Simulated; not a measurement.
## Simulated STM of Pb(531)

Wanted: filled- and empty-state images of Pb(531).

Main program and level: unnamed code; plane-wave DFT, PBE-D3(BJ), built-in PAW, in the first sound run; inputs show where later runs differ.

### Step 1. The starting structure

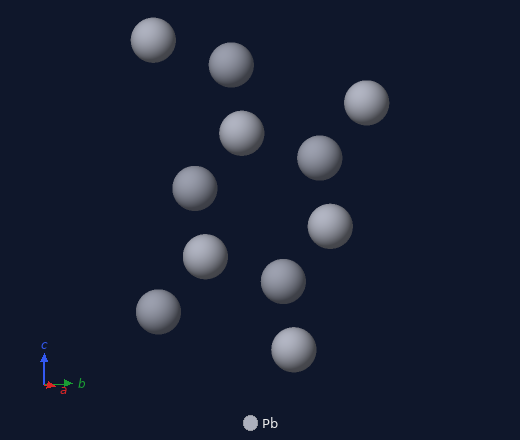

The cell as given, from the side, with the c axis up (lead light grey).

The cell holds 11 atoms: 11 Pb. Its edges and angles: a = 6.062 Å, b = 6.062 Å, c = 25.367 Å, α = 90.0°, β = 90.0°, γ = 99.6°. Vacuum lies along c.

Structure file:

```cif
data_structure
_symmetry_space_group_name_H-M 'P 1'
_symmetry_Int_Tables_number 1
_cell_length_a 6.0625
_cell_length_b 6.0625
_cell_length_c 25.3670
_cell_angle_alpha 90.000
_cell_angle_beta 90.000
_cell_angle_gamma 99.594
_cell_volume 919.29
loop_
_atom_site_label
_atom_site_type_symbol
_atom_site_fract_x
_atom_site_fract_y
_atom_site_fract_z
_atom_site_occupancy
Pb1 Pb 0.77143 0.62857 0.33508 1
Pb2 Pb 0.02857 0.17143 0.36806 1
Pb3 Pb 0.28571 0.71429 0.40105 1
Pb4 Pb 0.54286 0.25714 0.43403 1
Pb5 Pb 0.80000 0.80000 0.46702 1
Pb6 Pb 0.05714 0.34286 0.50000 1
Pb7 Pb 0.31429 0.88571 0.53298 1
Pb8 Pb 0.57143 0.42857 0.56597 1
Pb9 Pb 0.82857 0.97143 0.59895 1
Pb10 Pb 0.08571 0.51429 0.63194 1
Pb11 Pb 0.34286 0.05714 0.66492 1
```

### Step 2. Relaxation

The structure is relaxed first, because levels and dipoles at a surface follow the positions of the outer atoms.

input.yaml

```yaml
crystal:
  lattice:
    - [6.06248711, 0.0, 0.0]
    - [-1.01041452, 5.97769291, 0.0]
    - [0.0, 0.0, 25.3670271218]
  atoms:
    - { symbol: Pb, position: [0.77142857, 0.62857143, 0.3350806525] }
    - { symbol: Pb, position: [0.02857143, 0.17142857, 0.368064522] }
    - { symbol: Pb, position: [0.28571429, 0.71428571, 0.4010483915] }
    - { symbol: Pb, position: [0.54285714, 0.25714286, 0.434032261] }
    - { symbol: Pb, position: [0.8, 0.8, 0.4670161305] }
    - { symbol: Pb, position: [0.05714286, 0.34285714, 0.5] }
    - { symbol: Pb, position: [0.31428571, 0.88571429, 0.5329838695] }
    - { symbol: Pb, position: [0.57142857, 0.42857143, 0.565967739] }
    - { symbol: Pb, position: [0.82857143, 0.97142857, 0.5989516085] }
    - { symbol: Pb, position: [0.08571429, 0.51428571, 0.631935478] }
    - { symbol: Pb, position: [0.34285714, 0.05714286, 0.6649193475] }
kpoints:
  mp_grid: { grid: [5, 5, 1] }
hamiltonian:
  xc: pbe
  dispersion: d3bj
scf:
  occupations: { method: fermi_dirac, width: 0.1 }
  convergence: { dr2_threshold: 1.0e-08 }
efield:
  axis: 3
  dipole_correction: true
  ramp_position: 0.97
  ramp_width: 0.06
relax:
  f_tol: 0.015
  max_steps: 90
  constraints: [{ sites: [0, 1, 2] }]
output:
  write_potential: true
  write_density: true
  volumetric_format: npy
```

The run is started by

```console
dft run input.yaml --threads 4 --pin off --max-ram 6144MiB --backend cpu --events-out ev --progress --plain --runs-dir out
```

Numbers of over 12 decimals in the logs are rounded to 6 here.

What it wrote:

```text
Engine: dft, aarch64-unknown-linux-gnu
Pseudopotentials: kind: paw
Pseudopotential: Pb, paw, valence charge 14, recommended cutoff 420 eV (normal), Pb.paw
Functional definition: PBE
  parameter kappa = 0.804
  parameter beta = 0.066725
  exchange = pbe_x(kappa = kappa, mu = beta*pi^2/3)
  correlation = pbe_c(beta = beta)
Crystal: 11 atoms, lattice volume = 919.293 Å³
Basis set: ecut = 420 eV, 17915 PW (Γ), exchange–correlation on 90×90×360 points (8 copies of the dense FFT grid, shifted against one another)
Bands: 93, of which v1, the nominal top of the filled ones, is band 77 counted from 1 (76 counted from 0)
Symmetry: 1 space group operations
k-points: 13 of 25 (time reversal used)
Non-local potential: Pb, projectors of the file, l = 0: 2, l = 1: 2, l = 2: 2, l = 3: 2
PAW form: soft (Blöchl's): semilocal exchange-correlation on the pseudo side does not see the compensation charge
PAW one-centre angular grid: Pb, 590 points (default); XC on 64 Gauss nodes
Initial density: superposition of atomic densities (neutral atoms: chi_scale 0, normalization atom), corrected by the library's trained network
Initial wavefunctions: pseudopotential atomic-orbital guess
Functional: x = pbe(κ = 0.804, μ = 0.219515), c = pbe(β = 0.066725)
SCF iter   1: F=—  HF=-130972.211664 eV  |F-HF|=—  |Δ(HF+E_count)|=         —  Δρ=8.70e-4  dr2=3.05e-2  ethr=1.77e-3  p=-0.000 e·Å  D=-3.00e-10 V/Å  ΔV_dip=0.00 eV  dr2_dipole=7.36e-9  V_vac-E_F(+/−)=3.54/3.54 eV  ⟨swp⟩=8.8  Hψ=5047  notcnv=0
efield: sawtooth ramp at fractional position 0.9700 (set: `efield.ramp_position`, or a place that a band, a saddle search or an elastic batch's reference lends), width 0.0600; the density the first Hamiltonian is built on has a dipole p = -0.000 e·Å; the dipole correction subtracts the counter field D = -3.00e-10 V/Å, which shifts the + side's vacuum level by +0.00 eV against the − side's; the planar-averaged density in the ramp window peaks in size at 9.2e-6 e/Å³
preconditioner: auto → LDOS  [metal: Δε(μ)=0.026 eV  Ē_g=15.558 eV  σ=0.100 eV  W_gap=0.06  n_scr=112 (ndim 8)  ℏωp=15.2 eV  f_vac=0.567  D(μ)=6.14/eV (n_scr^D=20)  β→1.0]
SCF iter   2: F=—  HF=-130972.214817 eV  |F-HF|=—  |Δ(HF+E_count)|=   3.15e-3  Δρ=3.97e-4  dr2=3.23e-3  ethr=1.98e-5  p=-0.000 e·Å  D=-1.88e-6 V/Å  ΔV_dip=0.00 eV  dr2_dipole=1.72e-8  V_vac-E_F(+/−)=3.62/3.62 eV  ⟨swp⟩=2.3  Hψ=2579  notcnv=0  defer=2
SCF iter   3: F=—  HF=-130972.214829 eV  |F-HF|=—  |Δ(HF+E_count)|=   1.24e-5  Δρ=2.27e-4  dr2=7.47e-4  ethr=2.10e-6  p=0.000 e·Å  D=3.03e-7 V/Å  ΔV_dip=-0.00 eV  dr2_dipole=2.67e-11  V_vac-E_F(+/−)=3.63/3.63 eV  ⟨swp⟩=2.1  Hψ=2244  notcnv=0  defer=2
SCF iter   4: F=—  HF=-130972.214643 eV  |F-HF|=—  |Δ(HF+E_count)|=   1.86e-4  Δρ=3.79e-5  dr2=2.72e-5  ethr=4.85e-7  p=0.000 e·Å  D=4.28e-8 V/Å  ΔV_dip=-0.00 eV  dr2_dipole=2.44e-10  V_vac-E_F(+/−)=3.63/3.63 eV  ⟨swp⟩=2.0  Hψ=2212  notcnv=0  defer=2
SCF iter   5: F=—  HF=-130972.214654 eV  |F-HF|=—  |Δ(HF+E_count)|=   1.06e-5  Δρ=1.81e-5  dr2=6.32e-6  ethr=1.77e-8  p=-0.000 e·Å  D=-1.46e-9 V/Å  ΔV_dip=0.00 eV  dr2_dipole=2.84e-13  V_vac-E_F(+/−)=3.64/3.64 eV  ⟨swp⟩=2.2  Hψ=2243  notcnv=0  defer=2
SCF iter   6: F=—  HF=-130972.214488 eV  |F-HF|=—  |Δ(HF+E_count)|=   1.66e-4  Δρ=4.02e-6  dr2=3.59e-7  ethr=4.10e-9  p=-0.000 e·Å  D=-5.63e-8 V/Å  ΔV_dip=0.00 eV  dr2_dipole=9.77e-13  V_vac-E_F(+/−)=3.64/3.64 eV  ⟨swp⟩=2.0  Hψ=2211  notcnv=0  defer=2
SCF iter   7: F=—  HF=-130972.214488 eV  |F-HF|=—  |Δ(HF+E_count)|=   7.16e-8  Δρ=1.36e-6  dr2=2.80e-8  ethr=2.33e-10  p=-0.000 e·Å  D=-2.28e-8 V/Å  ΔV_dip=0.00 eV  dr2_dipole=9.81e-14  V_vac-E_F(+/−)=3.64/3.64 eV  ⟨swp⟩=2.0  Hψ=2234  notcnv=0  defer=2
SCF iter   8: F=-130972.214488 eV  HF=-130972.214488 eV  |F-HF|=5.02e-9  |Δ(HF+E_count)|=   1.41e-8  Δρ=4.35e-7  dr2=3.31e-9  ethr=6.49e-12  p=-0.000 e·Å  D=-1.41e-8 V/Å  ΔV_dip=0.00 eV  dr2_dipole=1.70e-15  V_vac-E_F(+/−)=3.64/3.64 eV  ⟨swp⟩=10.4  Hψ=8538  notcnv=0
SCF 1 converged in 8 iterations: F = -130972.214488 eV  dr2 = 3.31e-9
  greatest PAW one-centre occupation: 0.979 electrons in one spin orbital (limit 2), on the Pb atom at site 10 (counted from 0), in its partial waves of l = 2
relax step   1: F+E_penalty+E_count = -130972.21448759 eV  Δ(F+E_penalty+E_count) = +0.000e0 eV  max|allowed force component| = 5.142e-1 eV/Å  Δτ_max = 0.0000 Å  (8 SCF iters, accepted)
Initial density: handed on by an earlier stage of this run
Initial wavefunctions: those handed on with the density
iter 1 solved again at ethr=6.78e-6 eV; its pass at ethr=3.10e-3 eV (dr2=1.04e-2 eV) is discarded
SCF iter   1: F=—  HF=-130972.302418 eV  |F-HF|=—  |Δ(HF+E_count)|=         —  Δρ=1.04e-3  dr2=1.05e-2  ethr=6.78e-6  p=-0.000 e·Å  D=-1.04e-8 V/Å  ΔV_dip=0.00 eV  dr2_dipole=6.75e-8  V_vac-E_F(+/−)=3.66/3.66 eV  ⟨swp⟩=2.0  Hψ=5166  notcnv=0  defer=2
efield: sawtooth ramp at fractional position 0.9700 (set: `efield.ramp_position`, or a place that a band, a saddle search or an elastic batch's reference lends), width 0.0600; the density the first Hamiltonian is built on has a dipole p = -0.000 e·Å; the dipole correction subtracts the counter field D = -1.04e-8 V/Å, which shifts the + side's vacuum level by +0.00 eV against the − side's; the planar-averaged density in the ramp window peaks in size at 1.6e-7 e/Å³
preconditioner: auto → LDOS  [metal: Δε(μ)=0.008 eV  Ē_g=15.602 eV  σ=0.100 eV  W_gap=0.02  n_scr=112 (ndim 8)  ℏωp=15.2 eV  f_vac=0.573  D(μ)=5.91/eV (n_scr^D=12)  β→1.0]
SCF iter   2: F=—  HF=-130972.301583 eV  |F-HF|=—  |Δ(HF+E_count)|=   8.35e-4  Δρ=3.74e-4  dr2=4.08e-3  ethr=6.78e-6  p=-0.008 e·Å  D=-1.52e-3 V/Å  ΔV_dip=0.04 eV  dr2_dipole=1.15e-3  V_vac-E_F(+/−)=3.69/3.65 eV  ⟨swp⟩=2.5  Hψ=2128  notcnv=0  defer=2
SCF iter   3: F=—  HF=-130972.301261 eV  |F-HF|=—  |Δ(HF+E_count)|=   3.22e-4  Δρ=1.38e-4  dr2=2.66e-4  ethr=2.65e-6  p=-0.007 e·Å  D=-1.43e-3 V/Å  ΔV_dip=0.04 eV  dr2_dipole=3.79e-6  V_vac-E_F(+/−)=3.69/3.65 eV  ⟨swp⟩=2.0  Hψ=2205  notcnv=0  defer=2
SCF iter   4: F=—  HF=-130972.301224 eV  |F-HF|=—  |Δ(HF+E_count)|=   3.68e-5  Δρ=5.03e-5  dr2=4.62e-5  ethr=1.73e-7  p=-0.007 e·Å  D=-1.47e-3 V/Å  ΔV_dip=0.04 eV  dr2_dipole=5.42e-6  V_vac-E_F(+/−)=3.69/3.65 eV  ⟨swp⟩=2.0  Hψ=2215  notcnv=0  defer=2
SCF iter   5: F=—  HF=-130972.301211 eV  |F-HF|=—  |Δ(HF+E_count)|=   1.30e-5  Δρ=1.78e-5  dr2=4.74e-6  ethr=3.00e-8  p=-0.008 e·Å  D=-1.49e-3 V/Å  ΔV_dip=0.04 eV  dr2_dipole=9.72e-7  V_vac-E_F(+/−)=3.69/3.65 eV  ⟨swp⟩=2.8  Hψ=2573  notcnv=0  defer=2
[...]
SCF iter   3: F=—  HF=-130972.313477 eV  |F-HF|=—  |Δ(HF+E_count)|=   1.28e-5  Δρ=1.92e-4  dr2=5.60e-4  ethr=8.82e-7  p=-0.005 e·Å  D=-1.06e-3 V/Å  ΔV_dip=0.03 eV  dr2_dipole=4.01e-5  V_vac-E_F(+/−)=3.69/3.67 eV  ⟨swp⟩=2.0  Hψ=2219  notcnv=0  defer=8
SCF iter   4: F=—  HF=-130972.313316 eV  |F-HF|=—  |Δ(HF+E_count)|=   1.61e-4  Δρ=1.75e-5  dr2=4.15e-6  ethr=3.64e-7  p=-0.006 e·Å  D=-1.09e-3 V/Å  ΔV_dip=0.03 eV  dr2_dipole=2.41e-7  V_vac-E_F(+/−)=3.69/3.67 eV  ⟨swp⟩=2.0  Hψ=2214  notcnv=0  defer=8
SCF iter   5: F=—  HF=-130972.313171 eV  |F-HF|=—  |Δ(HF+E_count)|=   1.44e-4  Δρ=6.30e-6  dr2=5.37e-7  ethr=2.70e-9  p=-0.006 e·Å  D=-1.12e-3 V/Å  ΔV_dip=0.03 eV  dr2_dipole=2.09e-8  V_vac-E_F(+/−)=3.69/3.66 eV  ⟨swp⟩=3.2  Hψ=2384  notcnv=0  defer=8
SCF iter   6: F=—  HF=-130972.313172 eV  |F-HF|=—  |Δ(HF+E_count)|=   2.36e-7  Δρ=1.57e-6  dr2=4.24e-8  ethr=3.48e-10  p=-0.006 e·Å  D=-1.13e-3 V/Å  ΔV_dip=0.03 eV  dr2_dipole=8.86e-9  V_vac-E_F(+/−)=3.69/3.66 eV  ⟨swp⟩=2.0  Hψ=2216  notcnv=0  defer=8
SCF iter   7: F=-130972.313172 eV  HF=-130972.313172 eV  |F-HF|=7.13e-9  |Δ(HF+E_count)|=   3.37e-8  Δρ=5.40e-7  dr2=3.26e-9  ethr=6.49e-12  p=-0.006 e·Å  D=-1.14e-3 V/Å  ΔV_dip=0.03 eV  dr2_dipole=2.67e-11  V_vac-E_F(+/−)=3.69/3.66 eV  ⟨swp⟩=10.4  Hψ=8375  notcnv=0
SCF 3 converged in 7 iterations: F = -130972.313172 eV  dr2 = 3.26e-9
relax step   3: F+E_penalty+E_count = -130972.31317159 eV  Δ(F+E_penalty+E_count) = -1.212e-2 eV  max|allowed force component| = 5.804e-2 eV/Å  Δτ_max = 0.0906 Å  (7 SCF iters, accepted)
[...]
relax step   4: F+E_penalty+E_count = -130972.28663389 eV  Δ(F+E_penalty+E_count) = +2.654e-2 eV  max|allowed force component| = 1.520e-1 eV/Å  Δτ_max = 0.1408 Å  (7 SCF iters, rejected (line search))
[...]
relax step   5: F+E_penalty+E_count = -130972.31579811 eV  Δ(F+E_penalty+E_count) = -2.627e-3 eV  max|allowed force component| = 1.801e-2 eV/Å  Δτ_max = 0.0433 Å  (7 SCF iters, accepted)
SCF iter   1: F=—  HF=-130972.316130 eV  |F-HF|=—  |Δ(HF+E_count)|=         —  Δρ=6.83e-5  dr2=4.36e-5  ethr=5.27e-7  p=-0.005 e·Å  D=-9.00e-4 V/Å  ΔV_dip=0.02 eV  dr2_dipole=5.36e-9  V_vac-E_F(+/−)=3.69/3.67 eV  ⟨swp⟩=3.0  Hψ=2881  notcnv=0  defer=9
efield: sawtooth ramp at fractional position 0.9700 (set: `efield.ramp_position`, or a place that a band, a saddle search or an elastic batch's reference lends), width 0.0600; the density the first Hamiltonian is built on has a dipole p = -0.005 e·Å; the dipole correction subtracts the counter field D = -9.00e-4 V/Å, which shifts the + side's vacuum level by +0.02 eV against the − side's; the planar-averaged density in the ramp window peaks in size at 1.2e-7 e/Å³
preconditioner: auto → LDOS  [metal: Δε(μ)=0.026 eV  Ē_g=15.611 eV  σ=0.100 eV  W_gap=0.06  n_scr=112 (ndim 8)  ℏωp=15.2 eV  f_vac=0.574  D(μ)=5.72/eV (n_scr^D=12)  β→1.0]
SCF iter   2: F=—  HF=-130972.316130 eV  |F-HF|=—  |Δ(HF+E_count)|=   8.11e-7  Δρ=2.34e-5  dr2=9.19e-6  ethr=2.83e-8  p=-0.004 e·Å  D=-8.53e-4 V/Å  ΔV_dip=0.02 eV  dr2_dipole=1.21e-6  V_vac-E_F(+/−)=3.69/3.67 eV  ⟨swp⟩=2.0  Hψ=2407  notcnv=0  defer=9
SCF iter   3: F=—  HF=-130972.315965 eV  |F-HF|=—  |Δ(HF+E_count)|=   1.65e-4  Δρ=1.10e-5  dr2=1.56e-6  ethr=5.97e-9  p=-0.004 e·Å  D=-8.49e-4 V/Å  ΔV_dip=0.02 eV  dr2_dipole=1.61e-8  V_vac-E_F(+/−)=3.69/3.67 eV  ⟨swp⟩=2.0  Hψ=2219  notcnv=0  defer=9
SCF iter   4: F=—  HF=-130972.315965 eV  |F-HF|=—  |Δ(HF+E_count)|=   2.24e-7  Δρ=1.70e-6  dr2=3.58e-8  ethr=1.01e-9  p=-0.004 e·Å  D=-8.49e-4 V/Å  ΔV_dip=0.02 eV  dr2_dipole=1.66e-10  V_vac-E_F(+/−)=3.69/3.67 eV  ⟨swp⟩=2.0  Hψ=2215  notcnv=0  defer=9
SCF iter   5: F=-130972.315965 eV  HF=-130972.315965 eV  |F-HF|=1.02e-10  |Δ(HF+E_count)|=   4.04e-8  Δρ=7.11e-7  dr2=7.61e-9  ethr=6.49e-12  p=-0.004 e·Å  D=-8.48e-4 V/Å  ΔV_dip=0.02 eV  dr2_dipole=3.37e-11  V_vac-E_F(+/−)=3.69/3.67 eV  ⟨swp⟩=10.3  Hψ=8966  notcnv=0
SCF 6 converged in 5 iterations: F = -130972.315965 eV  dr2 = 7.61e-9
relax step   6: F+E_penalty+E_count = -130972.31596467 eV  Δ(F+E_penalty+E_count) = -1.666e-4 eV  max|allowed force component| = 4.693e-3 eV/Å  Δτ_max = 0.0143 Å  (5 SCF iters, accepted)
NSCF: frozen V_eff on 13 k-points
the band table was solved once a step of the walk had ended and its energy, with any forces and stress, was formed, with the checks that follow a solve (5902 applications of the Hamiltonian). They found nothing against the state; the energy, forces and stress were not computed again (output.eigenvalues in the input reference)
SCF converged after 5 iterations
Free energy (F): -130972.315965 eV
Harris-Foulkes:  -130972.315965 eV  (|F-HF|=1.02e-10)
Internal energy: -130972.126879 eV  (E = F + TS)
E sigma→0 (E₀):  -130972.221422 eV
Entropy (-TS):   -0.189086 eV (-17.190 meV/atom)
Fermi energy:    1.648113 eV
Dipole field:    D = -0.000851 V/Å  (p = -0.004324 e·Å, saw-weighted, corrected)
Work function:   Φ+ = 3.6891 eV   Φ− = 3.6675 eV
Levels:          The Fermi level and band energies are counted from a zero that moves with the ramp; work functions are not
--- Per-component energies (eV) ---
  E_band       = -1836.076771
  E_kinetic    = 3173.263265
  E_local      = -114821.005150  (includes V_loc(G=0)·N_el)
  E_nonlocal   = 3844.822657
  E_hartree    = 55550.792209
  E_xc         = -2424.066674
  E_vxc        = -1451.235810  (∫ρ·V_xc dr)
  E_paw        = -114461.911252  (= ΣΔE_a)
  E_vpaw       = -3683.500268  (= ΣTr[D̂ρ^β])
  E_aug_tail   = 0.000532  (compensation charges beyond the density's cutoff)
  E_efield     = 0.000002  (sawtooth field / dipole correction)
  E_vefield    = -0.010681  (∫n·V_field dr)
  E_ewald      = 38169.242293
  E_disp       = -3.264760  (pairwise vdW)
  E_smearing   = -0.189086  (= −TS)
  E_closure    = 0.000000  (closes the sum)
  Σ components = -130972.315965   (vs F -130972.315965, Δ=0.00e0)
--- Forces (eV/Å), atoms counted from 1 ---
  atom   1  Pb     0.11671176    -0.03854852     0.30253123
  atom   2  Pb    -0.10626709     0.01820233    -0.05141454
  atom   3  Pb    -0.01001921     0.02010430    -0.25196459
  atom   4  Pb     0.00007255    -0.00014820     0.00083944
  atom   5  Pb     0.00080596    -0.00142333    -0.00039221
  atom   6  Pb    -0.00064976     0.00054342    -0.00055174
  atom   7  Pb    -0.00052594     0.00010608     0.00008290
  atom   8  Pb    -0.00060450    -0.00118500     0.00276093
  atom   9  Pb     0.00198417     0.00068200     0.00068675
  atom  10  Pb     0.00128125    -0.00004377     0.00211806
  atom  11  Pb    -0.00278803     0.00170704    -0.00469287
  max |Σ_I F_I| component: 3.64e-6 eV/Å
--- Band table (eV; the first three rows and the last of 13) ---
  k-point 0: bands = [... 73 lower, 0.1897, 0.4030, 0.4846, 1.3987, 1.6432, 1.8922, 2.0348, 2.1892, ... 12 higher]
  k-point 1: bands = [... 73 lower, 0.2400, 0.7271, 0.8951, 1.0635, 1.7311, 1.8230, 2.0779, 2.1686, ... 12 higher]
  k-point 2: bands = [... 73 lower, 0.6447, 0.8104, 0.9414, 1.2994, 1.8684, 1.9696, 2.3539, 2.7600, ... 12 higher]
  k-point 12: bands = [... 73 lower, 0.8045, 0.8770, 1.3297, 1.6011, 1.9828, 2.4514, 2.5298, 2.8899, ... 12 higher]
--- Relaxed structure (6 steps of the walk, 5 accepted, 0 SCFs on fresh bases) ---
  F+E_penalty+E_count = -130972.31596467 eV   max|allowed force component| = 4.693e-3 eV/Å
  atoms:
    - { symbol: Pb, position: [0.771429, 0.62857143, 0.3350806525] }
    - { symbol: Pb, position: [0.028571, 0.17142857, 0.368064522] }
    - { symbol: Pb, position: [0.28571429, 0.714286, 0.4010483915] }
    - { symbol: Pb, position: [0.552690, 0.264954, 0.428473] }
    - { symbol: Pb, position: [0.803527, 0.808919, 0.463294] }
    - { symbol: Pb, position: [0.067690, 0.339601, 0.497411] }
    - { symbol: Pb, position: [0.327038, 0.879905, 0.529865] }
    - { symbol: Pb, position: [0.588700, 0.425068, 0.562571] }
    - { symbol: Pb, position: [0.837196, 0.968447, 0.597137] }
    - { symbol: Pb, position: [0.110840, 0.519766, 0.625240] }
    - { symbol: Pb, position: [0.349991, 0.073381, 0.656469] }
```

Run time: 2.7 min. Hardware: 4 threads of Arm Neoverse V2, shared host; peak memory 2.2 GiB; 11 min of CPU time.

Step by step:

| step | energy less that of the first step (eV) | largest force component (eV/Å) |
| --- | --- | --- |
| 1 | 0.0000 | 0.5142 |
| 2 | -0.0866 | 0.0928 |
| 3 | -0.0987 | 0.0580 |
| 4 | -0.0721 | 0.1520 |
| 5 | -0.1013 | 0.0180 |
| 6 | -0.1015 | 0.0047 |

Relaxation step 4 was tried and not accepted.

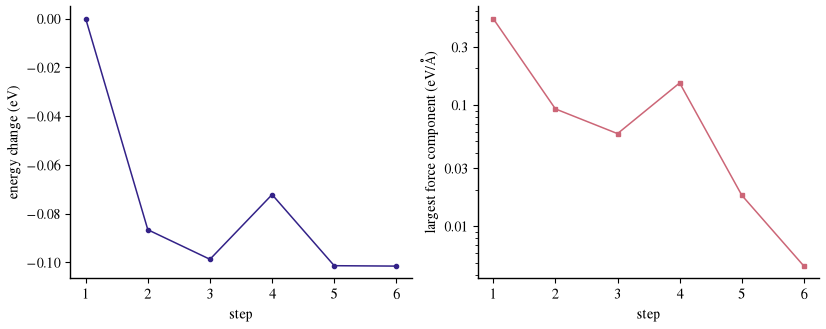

Energy and largest force along the relaxation.

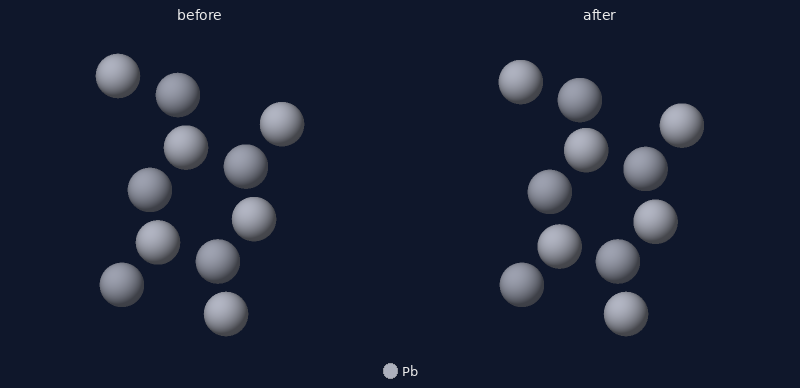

The structure before and after the relaxation, drawn at the same scale.

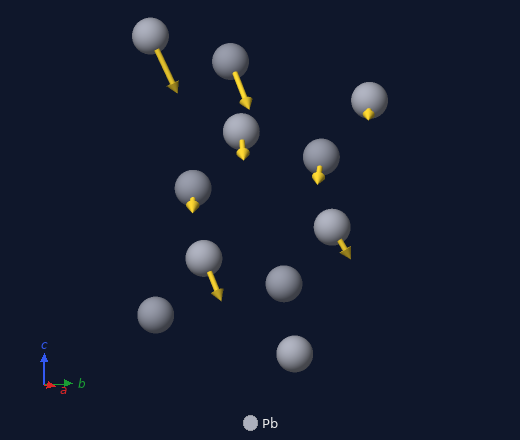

Displacements in the relaxation, exaggerated; the longest in the cell stands for 0.24 Å.

The atoms that moved most (Å):

| atom | dx | dy | dz | length |
| --- | --- | --- | --- | --- |
| Pb11 | 0.027 | 0.097 | -0.214 | 0.237 |
| Pb10 | 0.147 | 0.033 | -0.170 | 0.227 |
| Pb4 | 0.052 | 0.047 | -0.141 | 0.157 |
| Pb8 | 0.108 | -0.021 | -0.086 | 0.140 |
| Pb7 | 0.083 | -0.035 | -0.079 | 0.120 |
| Pb5 | 0.012 | 0.053 | -0.094 | 0.109 |
| Pb6 | 0.067 | -0.019 | -0.066 | 0.096 |
| Pb9 | 0.055 | -0.018 | -0.046 | 0.074 |

Numbers from this step:

| Property | Result |
| --- | --- |
| energy at zero smearing | -130972.2214 eV |
| work function, upper face | 3.689 eV |
| work function, lower face | 3.668 eV |
| dipole along the normal | -0.004324 e·Å |
| step between the vacuum levels | 0.02159 eV |

The relaxation took 6 steps and lowered the energy by 0.10 eV; the largest force on the free atoms ends at 0.0047 eV/Å.

The work function of the upper face is 3.69 eV.

(Continued in part 2 of 3.)

[Logs are printed without paths, hosts, clocks, repeated set-up lines and the standing remarks that a program may print on its own settings, such as how far it seeks lower states.]

[Hosts, paths, dates, database ids (printed as entryN), source tags and the programs' standing remarks are cut or masked in the printed files.]
